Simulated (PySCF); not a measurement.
## Geometry relaxation of SiH3Cl

SiH3Cl (chlorosilane), SMILES [SiH3]Cl, computed with PBE0-D3(BJ)/def2-SVP geometry optimisation, gas phase (PySCF 2.14.0).

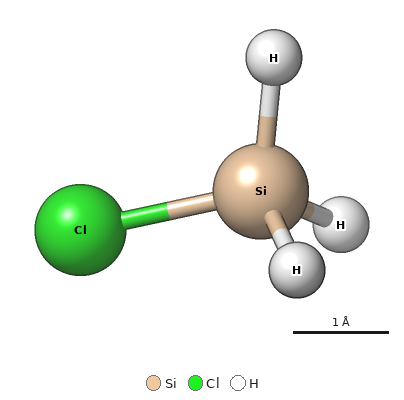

**Figure 1.** The structure as given in the input (ball-and-stick view, seen at a tilt).

Input file:
```
{"job": {"xc": "PBE0", "basis": "def2-SVP", "d3": "d3bj", "grid": 1, "shake": 0.01, "kind": "geom"}, "charge": 0, "multiplicity": 1}
Si    -0.106270    -0.020370    -0.006990
Cl     1.873050    -0.073050     0.102490
H     -0.582050    -0.967890    -1.017670
H     -0.477920     1.358990    -0.406600
H     -0.673230    -0.331650     1.290880
```

The first line tells a small driver script what to run in PySCF; the rest is the geometry in Å.

Hardware: 1 CPU thread, shared host.

Launch command:
```bash
OMP_NUM_THREADS=1 python <driver script> task.json out
```

The program's output:
```
step   0  E = -751.01263201  max force = 0.038357
step   1  E = -751.01596541  max force = 0.012853
step   2  E = -751.01632493  max force = 0.007123
step   3  E = -751.01645227  max force = 0.000405
step   4  E = -751.01645463  max force = 0.000141
optimisation converged
```

Trajectory as extended XYZ (Å, eV, eV/Å), 5 frames, from step=0 to step=4:
```
5
Properties=species:S:1:pos:R:3:forces:R:3 step=0 energy=-20436.09464
Si   -0.1063   -0.0204   -0.0070   -1.2685   0.5955  -0.4731
Cl    1.8731   -0.0731    0.1025    1.9724  -0.1613   0.1228
H    -0.5820   -0.9679   -1.0177   -0.1726  -0.3470  -0.3136
H    -0.4779    1.3590   -0.4066   -0.1799   0.1101  -0.0307
H    -0.6732   -0.3317    1.2909   -0.3514  -0.1973   0.6947
5
Properties=species:S:1:pos:R:3:forces:R:3 step=1 energy=-20436.18534
Si    1.1561    0.9211   -0.4190    0.5989  -0.0595   0.0927
Cl    3.2569    0.8421   -0.2968   -0.6609   0.0403  -0.0370
H     0.7053   -0.0677   -1.4340    0.0008  -0.0167  -0.0195
H     0.7389    2.2917   -0.8157    0.0316   0.0397  -0.0197
H     0.5863    0.5854    0.9160    0.0296  -0.0037  -0.0165
5
Properties=species:S:1:pos:R:3:forces:R:3 step=2 energy=-20436.19512
Si    1.1562    0.9194   -0.4179    0.3663  -0.0114   0.0263
Cl    3.2386    0.8449   -0.2966   -0.3371   0.0150  -0.0183
H     0.7074   -0.0698   -1.4354   -0.0158   0.0019   0.0008
H     0.7497    2.2945   -0.8172   -0.0034  -0.0016  -0.0050
H     0.5915    0.5836    0.9177   -0.0101  -0.0039  -0.0038
5
Properties=species:S:1:pos:R:3:forces:R:3 step=3 energy=-20436.19859
Si    1.1626    0.9188   -0.4172    0.0208   0.0056  -0.0059
Cl    3.2250    0.8453   -0.2959    0.0163  -0.0050   0.0018
H     0.7066   -0.0681   -1.4342   -0.0102   0.0007   0.0008
H     0.7565    2.2938   -0.8185   -0.0130  -0.0016   0.0007
H     0.5928    0.5828    0.9162   -0.0140   0.0002   0.0026
5
Properties=species:S:1:pos:R:3:forces:R:3 step=4 energy=-20436.19865
Si    1.1641    0.9192   -0.4173    0.0072   0.0016  -0.0019
Cl    3.2268    0.8436   -0.2953    0.0011  -0.0023   0.0007
H     0.7056   -0.0673   -1.4338   -0.0023   0.0007   0.0002
H     0.7556    2.2936   -0.8185   -0.0021  -0.0009   0.0005
H     0.5913    0.5835    0.9154   -0.0039   0.0010   0.0005
```

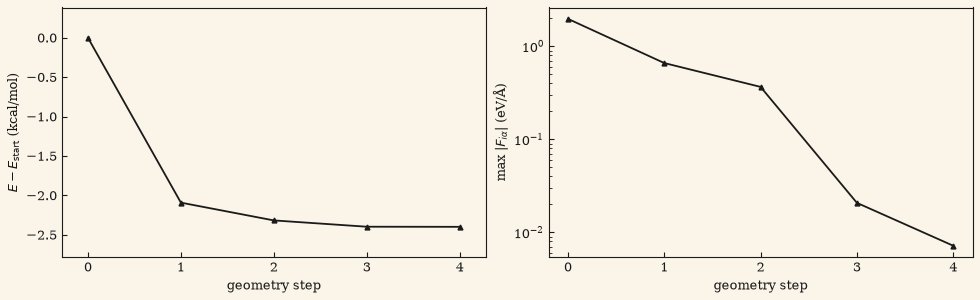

**Figure 2.** Progress of the relaxation, step by step (steps are counted from 0).

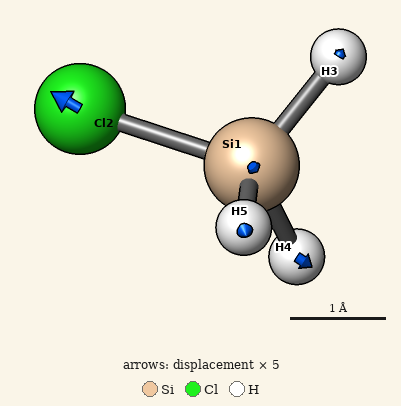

**Figure 3.** The starting structure with the displacements as blue arrows, magnified 5 times (ball-and-stick view, seen at a tilt). The two geometries are laid on each other by the best rigid fit. The energy falls by 2.40 kcal/mol in 4 geometry steps. The largest force component goes from 2 to 0.0072 eV/Å. The largest move after the best rigid fit is that of Cl2, 0.075 Å. By element the largest moves are Cl 0.075 Å, H 0.041 Å, Si 0.024 Å. Among the contacts that change: Si1–Cl2 1.983 → 2.068 Å, Si1–H5 1.450 → 1.489 Å, Si1–H3 1.465 → 1.489 Å, Si1–H4 1.483 → 1.489 Å. Among the angles that change: Cl2–Si1–H4 106.8° → 108.9°. (Atoms are counted from 1 in the order of the input.)

Summary:

| quantity | value |
| --- | --- |
| outcome | converged |
| total energy | −751.016455 hartree |
| dipole moment | 1.39 D |
| point group | C3v |
| wall time | 6.1 s |
| peak memory | 0.27 GiB |

Hardware used: one thread of Arm Neoverse N1. The machine was shared with other jobs.
